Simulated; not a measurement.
# TiC/AlN/TiC, plane by plane

A film of AlN between TiC on both sides, with empty space beyond the electrodes. The atoms were relaxed with PBE.

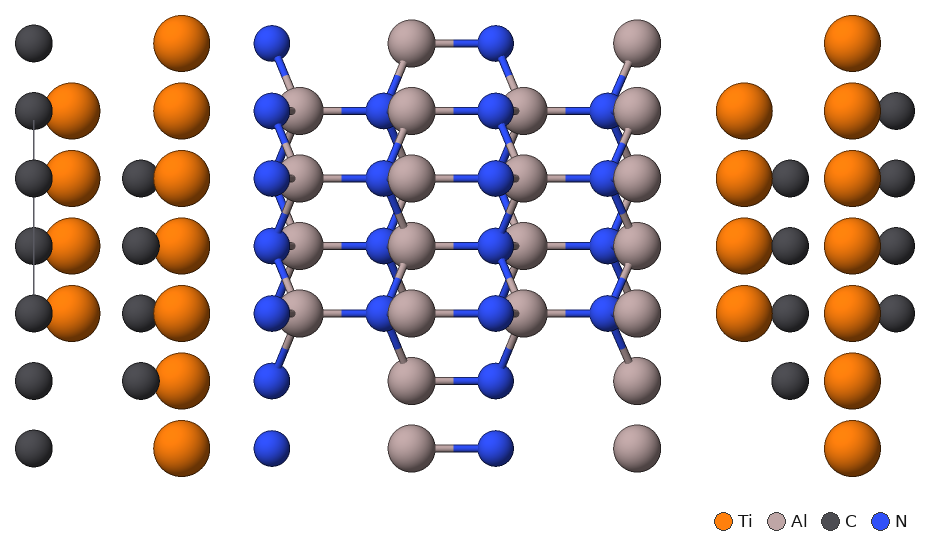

AlN has the wurtzite structure here. Left to right the picture shows four planes of TiC, eight planes that each hold Al or N, and four planes of TiC. From its first to its last plane the AlN film measures 8.28 Å. Next to it the electrodes' nearest planes stand 2.05 Å away on the left and 2.43 Å on the right. To share one net in the plane, the materials are stretched (+) or compressed (−) along the interface: AlN by −2.2 %.

```
plane  atoms  distance to the next (Å)
    1    1 C                      0.86
    2   1 Ti                      1.57
    3    1 C                      0.92
    4   1 Ti                      2.05
    5    1 N                      0.63
    6   1 Al                      1.91
    7    1 N                      0.63
    8   1 Al                      1.91
    9    1 N                      0.64
   10   1 Al                      1.91
   11    1 N                      0.67
   12   1 Al                      2.43
   13   1 Ti                      1.04
   14    1 C                      1.41
   15   1 Ti                      0.99
   16    1 C
```

Measured cost: 39 s on 4 threads of Arm Neoverse V1, shared host (relaxation of atoms, PBE, TiAlCN, 16 atoms, k-mesh 8×8×1, cutoff 420 eV).
